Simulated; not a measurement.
## GeBNH₄ClF: nudged elastic band

The run: nudged elastic band of GeBNH₄ClF, SMILES FB(Cl)[NH][GeH3]. Method and program: RKS PBE-D4/def2-SVP.

It belongs to a series of runs on one base structure; here: band between the two ends. Figures and captions count atoms from 1; the log counts them from 0 in places.

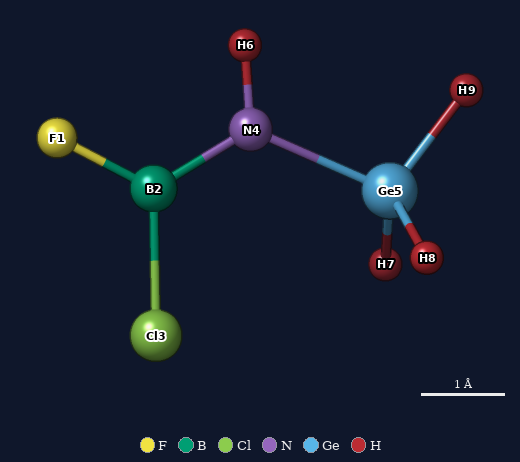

Figure 1. The input geometry (ball-and-stick view, seen at a tilt; atoms are numbered from 1 in the order of the input). Sticks mark near contacts.

Input file
```yaml
crystal:
  periodic: [false, false, false]
  atoms:
    - { symbol: F, position_ang: [-0.541034, 1.561123, 2.282728] }
    - { symbol: B, position_ang: [-0.504902, 0.570974, 1.379825] }
    - { symbol: Cl, position_ang: [-1.433245, -0.914199, 1.731916] }
    - { symbol: "N", position_ang: [0.231871, 0.67623, 0.189584] }
    - { symbol: Ge, position_ang: [0.359607, -0.635815, -1.14366] }
    - { symbol: H, position_ang: [0.746867, 1.547511, 0.033857] }
    - { symbol: H, position_ang: [-1.044, -0.918689, -1.727839] }
    - { symbol: H, position_ang: [0.983188, -1.919302, -0.547907] }
    - { symbol: H, position_ang: [1.290047, -0.014032, -2.215602] }
basis:
  gaussian: { orbitals: def2-SVP }
hamiltonian:
  xc: pbe
  dispersion: d4
neb:
  order_check: false
  images: 8
  f_tol: 0.05
  max_iterations: 60
  initial_path: idpp
  climbing: false
  final_atoms:
    - { symbol: F, position_ang: [-0.48712541, 1.47476355, 2.35241043] }
    - { symbol: B, position_ang: [-0.62949167, 0.75992716, 1.22743424] }
    - { symbol: Cl, position_ang: [-2.28845781, 0.37375645, 0.68794292] }
    - { symbol: "N", position_ang: [0.4741938, 0.31555056, 0.48270979] }
    - { symbol: Ge, position_ang: [0.39566126, -0.69063528, -1.09779859] }
    - { symbol: H, position_ang: [1.40579489, 0.56018425, 0.83079404] }
    - { symbol: H, position_ang: [-0.30914439, -2.03882166, -0.81922472] }
    - { symbol: H, position_ang: [1.87772599, -0.91437166, -1.49308371] }
    - { symbol: H, position_ang: [-0.35075767, 0.11344763, -2.18828242] }
```

Launched with:
```bash
dft run input.yaml --threads 2 --pin off --max-ram 3072MiB --backend cpu --events-out ev --progress --plain --runs-dir out
```

The program's output
```
Engine: dft, aarch64-unknown-linux-gnu
Functional definition: PBE
  parameter kappa = 0.804
  parameter beta = 0.06672455060314922
  exchange = pbe_x(kappa = kappa, mu = beta*pi^2/3)
  correlation = pbe_c(beta = beta)
1252 factors; their error is unknown
mean field evaluation 1: about -73951.1059 eV, gradient 6.6e1 eV
mean field evaluation 2: about -73922.0106 eV, gradient 1.2e2 eV
mean field evaluation 4: about -73959.1734 eV, gradient 1.1e1 eV
mean field evaluation 8: about -73959.3510 eV, gradient 1.6e-1 eV
mean field evaluation 16: about -73959.2810 eV, gradient 1.3e-4 eV
mean field -73959.28098396 eV, -2717.9534447594 hartree, gradient 3.4e-5 eV, S^2 0.000000; 0 other end points of the search recorded, 0 dependent functions left out
the calculation of the forces begins
reference -73959.28102030 eV, -2717.9534460947 hartree; 37, 37 occupied and 75, 75 virtual orbitals, 1252 factors
1252 factors; their error is unknown
mean field evaluation 32: about -73959.2809 eV, gradient 5.9e-4 eV
mean field -73959.28087158 eV, -2717.9534406296 hartree, gradient 5.0e-5 eV, S^2 0.000000; 0 other end points of the search recorded, 0 dependent functions left out
[... from here on the field's lines of each further geometry are left out, up to the last ...]
NEB iter   1: max|band force component| = 6.729e-1 eV/Å  barrier→ = 0.1757 eV  barrier← = 0.1757 eV  Δτ_max = 0.1733 Å  (270 SCF iters)
NEB iter   2: max|band force component| = 3.291e-1 eV/Å  barrier→ = 0.0563 eV  barrier← = 0.0563 eV  Δτ_max = 0.0396 Å  (226 SCF iters)
NEB iter   3: max|band force component| = 2.903e-1 eV/Å  barrier→ = 0.0485 eV  barrier← = 0.0485 eV  Δτ_max = 0.0758 Å  (226 SCF iters)
NEB iter   4: max|band force component| = 5.400e-1 eV/Å  barrier→ = 0.0765 eV  barrier← = 0.0765 eV  Δτ_max = 0.0383 Å  (228 SCF iters)
NEB iter   5: max|band force component| = 1.726e-1 eV/Å  barrier→ = 0.0480 eV  barrier← = 0.0480 eV  Δτ_max = 0.0217 Å  (227 SCF iters)
the calculation of the forces begins
reference -73959.27447985 eV, -2717.9532057376 hartree; 37, 37 occupied and 75, 75 virtual orbitals, 1252 factors
1252 factors; their error is unknown
mean field -73959.23867111 eV, -2717.9518897909 hartree, gradient 9.5e-6 eV, S^2 0.000000; 1 other end points of the search recorded, 0 dependent functions left out
the calculation of the forces begins
reference -73959.23870746 eV, -2717.9518911267 hartree; 37, 37 occupied and 75, 75 virtual orbitals, 1252 factors
NEB iter   6: max|band force component| = 4.292e-2 eV/Å  barrier→ = 0.0453 eV  barrier← = 0.0453 eV  Δτ_max = 0.0000 Å  (418 SCF iters)
```

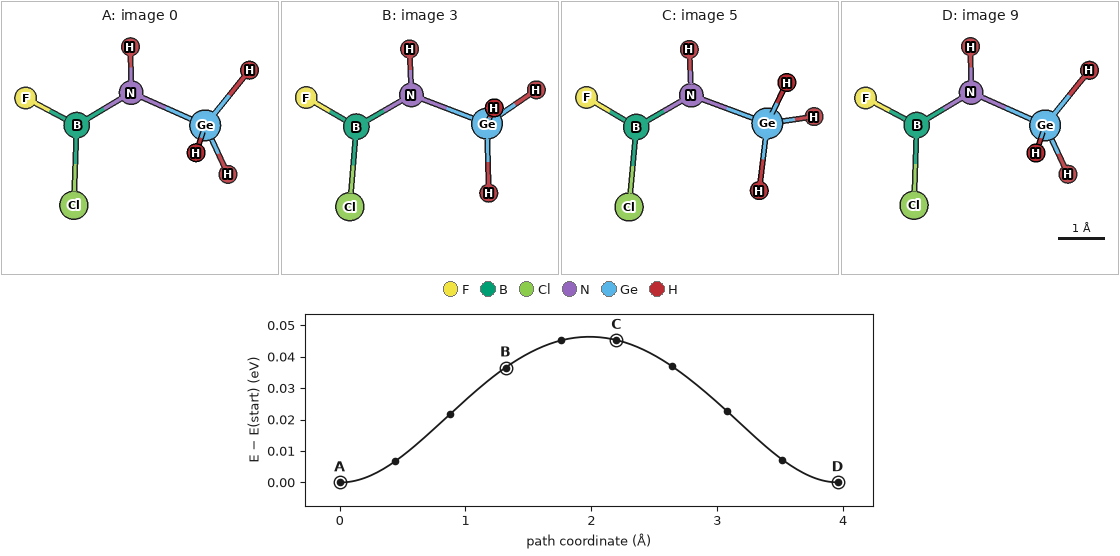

Figure 2. Images of the last band (counted from 0; ball-and-stick, seen at a tilt) above the energy along the path; the line is a cubic interpolation that uses the forces. The highest image is number 5, 0.045 eV above the start and 0.045 eV above the end; start and end have the same energy. The path is 3.96 Å long. The band converged in 6 iterations.

```
Total energy: -73959.45069668 eV, -2717.9596815866 hartree
Atom 0 at    -0.547922     1.706530     2.162267 Å, force     0.001620     0.007337     0.008526 eV/Å
Atom 1 at    -0.713807     0.843831     1.146841 Å, force    -0.038337    -0.012849    -0.006154 eV/Å
Atom 2 at    -2.380156     0.318355     0.788509 Å, force     0.028571     0.013423     0.002435 eV/Å
Atom 3 at     0.395550     0.387695     0.412549 Å, force     0.013726    -0.007910    -0.013348 eV/Å
Atom 4 at     0.482179    -0.794092    -1.037507 Å, force    -0.003826     0.002105     0.003357 eV/Å
Atom 5 at     1.296316     0.770925     0.718896 Å, force    -0.005575    -0.002419     0.004956 eV/Å
Atom 6 at    -0.927667    -1.376899    -1.242824 Å, force     0.002336    -0.001587     0.003899 eV/Å
Atom 7 at     1.516572    -1.892931    -0.681414 Å, force     0.004714     0.000360    -0.001038 eV/Å
Atom 8 at     0.967335    -0.009613    -2.284415 Å, force    -0.003229     0.001541    -0.002634 eV/Å
Dipole moment:     0.443653    -0.172542    -0.281116 e Å
this run last wrote the band of iteration 6 to [file]
```

The last band as extended XYZ (Å, eV, eV/Å)
```
9
Properties=species:S:1:pos:R:3:forces:R:3 image=0 energy=-73959.49599
F    -0.5410    1.5611    2.2827   -0.0001   0.0011   0.0008
B    -0.5049    0.5710    1.3798    0.0006  -0.0011  -0.0023
Cl   -1.4332   -0.9142    1.7319   -0.0001   0.0004  -0.0002
N     0.2319    0.6762    0.1896   -0.0010  -0.0001   0.0022
Ge    0.3596   -0.6358   -1.1437   -0.0005  -0.0017  -0.0003
H     0.7469    1.5475    0.0339    0.0007   0.0009   0.0003
H    -1.0440   -0.9187   -1.7278    0.0002  -0.0003   0.0003
H     0.9832   -1.9193   -0.5479    0.0001   0.0003  -0.0005
H     1.2900   -0.0140   -2.2156    0.0000   0.0004  -0.0002
9
Properties=species:S:1:pos:R:3:forces:R:3 image=1 energy=-73959.48931
F    -0.5531    1.5988    2.2524   -0.0013   0.0084   0.0054
B    -0.5666    0.6160    1.3407   -0.0067  -0.0223  -0.0098
Cl   -1.7126   -0.7317    1.5874    0.0203   0.0005   0.0020
N     0.2852    0.6331    0.2243    0.0034   0.0076   0.0086
Ge    0.3939   -0.6641   -1.1247   -0.0040   0.0026   0.0052
H     0.9265    1.4283    0.1488   -0.0086   0.0021  -0.0108
H    -1.0301   -0.9967   -1.6192   -0.0030   0.0083  -0.0086
H     1.1066   -1.9285   -0.5851   -0.0108  -0.0043   0.0061
H     1.2387   -0.0014   -2.2418    0.0107  -0.0029   0.0019
9
Properties=species:S:1:pos:R:3:forces:R:3 image=2 energy=-73959.47420
F    -0.5529    1.6356    2.2226   -0.0001   0.0093   0.0062
B    -0.6216    0.6651    1.2990   -0.0214  -0.0239  -0.0048
Cl   -1.9620   -0.5065    1.4314    0.0306   0.0011   0.0060
N     0.3258    0.5765    0.2651    0.0076   0.0001  -0.0014
Ge    0.4270   -0.6947   -1.1079   -0.0038   0.0035   0.0039
H     1.0684    1.2827    0.2789   -0.0103   0.0084  -0.0100
H    -1.0073   -1.0808   -1.5206   -0.0030   0.0116  -0.0099
H     1.2252   -1.9323   -0.6240   -0.0138  -0.0066   0.0072
H     1.1857    0.0082   -2.2617    0.0141  -0.0036   0.0029
9
Properties=species:S:1:pos:R:3:forces:R:3 image=3 energy=-73959.45943
F    -0.5452    1.6622    2.2010    0.0062   0.0194   0.0098
B    -0.6661    0.7201    1.2531   -0.0386  -0.0386  -0.0148
Cl   -2.1669   -0.2455    1.2466    0.0379   0.0051   0.0071
N     0.3557    0.5148    0.3092    0.0164   0.0063  -0.0064
Ge    0.4550   -0.7276   -1.0893   -0.0054   0.0062   0.0088
H     1.1745    1.1228    0.4169   -0.0131   0.0032  -0.0015
H    -0.9798   -1.1733   -1.4256   -0.0076   0.0070  -0.0093
H     1.3352   -1.9271   -0.6519   -0.0078  -0.0081   0.0052
H     1.1261    0.0076   -2.2772    0.0120  -0.0005   0.0011
9
Properties=species:S:1:pos:R:3:forces:R:3 image=4 energy=-73959.45081
F    -0.5426    1.6846    2.1815    0.0081   0.0170   0.0111
B    -0.6976    0.7799    1.2020   -0.0427  -0.0308  -0.0175
Cl   -2.3093    0.0349    1.0301    0.0342   0.0068   0.0066
N     0.3791    0.4503    0.3590    0.0211   0.0080  -0.0097
Ge    0.4741   -0.7613   -1.0657   -0.0048   0.0051   0.0051
H     1.2505    0.9515    0.5639   -0.0132  -0.0020   0.0059
H    -0.9529   -1.2719   -1.3321   -0.0069   0.0004  -0.0041
H     1.4330   -1.9142   -0.6701   -0.0009  -0.0056   0.0021
H     1.0539    0.0000   -2.2858    0.0051   0.0012   0.0007
9
Properties=species:S:1:pos:R:3:forces:R:3 image=5 energy=-73959.45066
F    -0.5479    1.7065    2.1623    0.0016   0.0073   0.0085
B    -0.7138    0.8438    1.1468   -0.0383  -0.0128  -0.0062
Cl   -2.3802    0.3184    0.7885    0.0286   0.0134   0.0024
N     0.3956    0.3877    0.4125    0.0137  -0.0079  -0.0133
Ge    0.4822   -0.7941   -1.0375   -0.0038   0.0021   0.0034
H     1.2963    0.7709    0.7189   -0.0056  -0.0024   0.0050
H    -0.9277   -1.3769   -1.2428    0.0023  -0.0016   0.0039
H     1.5166   -1.8929   -0.6814    0.0047   0.0004  -0.0010
H     0.9673   -0.0096   -2.2844   -0.0032   0.0015  -0.0026
9
Properties=species:S:1:pos:R:3:forces:R:3 image=6 energy=-73959.45893
F    -0.5620    1.7273    2.1450    0.0032   0.0071   0.0126
B    -0.7141    0.9088    1.0923   -0.0393  -0.0109  -0.0168
Cl   -2.3792    0.5990    0.5306    0.0319   0.0160  -0.0012
N     0.4035    0.3259    0.4695    0.0141  -0.0057  -0.0102
Ge    0.4799   -0.8258   -1.0058   -0.0048   0.0038   0.0066
H     1.3096    0.5873    0.8720   -0.0067  -0.0083   0.0088
H    -0.9030   -1.4855   -1.1601    0.0018  -0.0087   0.0077
H     1.5849   -1.8656   -0.6896    0.0109   0.0036  -0.0042
H     0.8690   -0.0176   -2.2710   -0.0111   0.0032  -0.0033
9
Properties=species:S:1:pos:R:3:forces:R:3 image=7 energy=-73959.47327
F    -0.5813    1.7438    2.1310    0.0100   0.0086   0.0121
B    -0.7013    0.9721    1.0404   -0.0342  -0.0129  -0.0356
Cl   -2.3109    0.8760    0.2739    0.0390   0.0009  -0.0052
N     0.3997    0.2673    0.5238    0.0094   0.0278   0.0164
Ge    0.4691   -0.8567   -0.9728   -0.0025  -0.0070  -0.0037
H     1.2870    0.4085    1.0172   -0.0089  -0.0219   0.0140
H    -0.8770   -1.5994   -1.0856   -0.0001  -0.0107   0.0096
H     1.6413   -1.8323   -0.6965    0.0050   0.0092  -0.0088
H     0.7617   -0.0256   -2.2484   -0.0176   0.0061   0.0012
9
Properties=species:S:1:pos:R:3:forces:R:3 image=8 energy=-73959.48874
F    -0.6001    1.7841    2.0954    0.0008   0.0039   0.0105
B    -0.6725    1.0336    0.9869   -0.0113  -0.0095  -0.0246
Cl   -2.1774    1.1103    0.0277    0.0201   0.0075  -0.0037
N     0.3909    0.2100    0.5825    0.0028   0.0081   0.0083
Ge    0.4501   -0.8845   -0.9382   -0.0038   0.0029   0.0049
H     1.2294    0.2223    1.1709   -0.0051  -0.0123   0.0032
H    -0.8544   -1.7058   -1.0177    0.0017  -0.0099   0.0071
H     1.6810   -1.7994   -0.7179    0.0082   0.0057  -0.0054
H     0.6414   -0.0168   -2.2066   -0.0134   0.0036  -0.0003
9
Properties=species:S:1:pos:R:3:forces:R:3 image=9 energy=-73959.49595
F    -0.6372    1.8847    1.9956    0.0033   0.0034  -0.0015
B    -0.6580    1.1091    0.9025   -0.0068  -0.0063   0.0077
Cl   -2.0541    1.2604   -0.2022    0.0023   0.0039   0.0007
N     0.3707    0.1980    0.6160    0.0066  -0.0063  -0.0094
Ge    0.4453   -0.9364   -0.8753    0.0059  -0.0073  -0.0054
H     1.1502    0.1453    1.2781   -0.0086   0.0049  -0.0008
H    -0.7716   -1.8908   -0.8617    0.0020   0.0056   0.0002
H     1.7676   -1.7262   -0.7002   -0.0031   0.0056   0.0005
H     0.4755   -0.0903   -2.1699   -0.0017  -0.0034   0.0079
```

Summary

| quantity | value |
| --- | --- |
| outcome | converged |
| highest image above the start | 0.045 eV |
| highest image above the end | 0.045 eV |
| hardware | 2 threads of Arm Neoverse V1, 24 GiB of memory available, shared host |
| wall time | 1.9 min (CPU time 3.6 min) |
| peak memory | 0.16 GiB |

Notes

Whether the highest image is a saddle point, and of what order, was not checked.
